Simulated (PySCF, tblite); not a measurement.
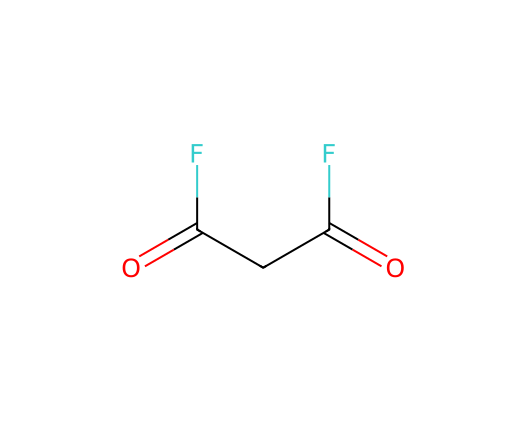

Give its SMILES.

Answer. O=C(F)CC(=O)F

Give the formula, hydrogens included.

Answer. C3H2F2O2.

An optimisation with GFN2-xTB gave a structure of which point group?

Answer. C1. Other conformers may differ.

More results for the same structure follow; atom numbers are the same in all pictures, views and colours differ. The geometry was computed by an optimisation with GFN2-xTB. A GFN2-xTB frequency run at this geometry shows a minimum.

## Shape

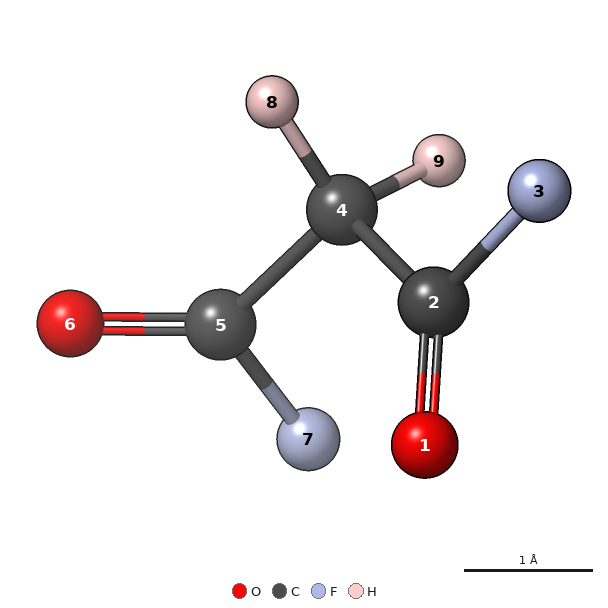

A GFN2-xTB frequency run at this geometry shows a minimum.

List the bonds and their lengths.

```tsv
bond	length (Å)	order
O1–C2	1.173	double
C2–F3	1.358	single
C2–C4	1.507	single
C4–C5	1.504	single
C4–H8	1.093	single
C4–H9	1.095	single
C5–O6	1.175	double
C5–F7	1.353	single
```

## Spin–spin coupling

A GFN2-xTB frequency run at this geometry shows a minimum. Properties computed with B3LYP/pcJ-1 indirect spin-spin coupling, non-relativistic, gas phase (PySCF 2.14.0). Isotopes: 13C, 19F, 1H, 17O.

Give the spin–spin coupling constants of these pairs, with the number of bonds between them: C2/F3, C4/C5, C2/C5, C2/H8, F3/C4, C5/H8, O6/F7, H8/H9, O1/H9, C2/F7, C2/O6, F3/C5, O6/H9, F7/H9.

```tsv
pair	bonds apart	J (Hz)
C2, F3	1	−422.3
C4, C5	1	73.0
C2, C5	2	−1.6
C2, H8	2	−9.6
F3, C4	2	61.9
C5, H8	2	−3.4
O6, F7	2	67.3
H8, H9	2	−18.7
O1, H9	3	−1.7
C2, F7	3	−5.5
C2, O6	3	−1.1
F3, C5	3	13.7
O6, H9	3	−1.8
F7, H9	3	−5.3
```

Density functionals are unreliable for couplings to fluorine, so those rows may be far off.

## Quadrupole coupling

A GFN2-xTB frequency run at this geometry shows a minimum. Electric field gradients from the ground-state density, PBE0/pcSseg-1 (PySCF 2.14.0), non-relativistic apart from any core potentials.

Give the largest field-gradient component, the quadrupole coupling constant and the asymmetry for 17O at O1 (Q = −25.6 mb), 17O at O6 (Q = −25.6 mb).

| atom | V_zz (a.u.) | e²qQ/h (MHz) | η |
| --- | --- | --- | --- |
| O1 | −1.589 | 9.56 | 0.49 |
| O6 | −1.654 | 9.95 | 0.50 |

## Electronic properties

A GFN2-xTB frequency run at this geometry shows a minimum. Level of theory: B3LYP/pcJ-1, gas phase (PySCF 2.14.0).

Estimate the dipole moment.

Answer. 3.13 D.

Give the HOMO energy (Kohn–Sham orbital) at this level.

Answer. −9.39 eV.

Estimate the LUMO energy (Kohn–Sham orbital).

Answer. −1.44 eV.

Wall-clock times with 9 atoms in the input, where recorded: PBE0/pcSseg-1 NMR shielding, 12 s; B3LYP/pcJ-1 indirect spin-spin coupling, 53 s. They ran on one thread (processor not recorded). The times give a sense of scale, and aren't a controlled comparison.
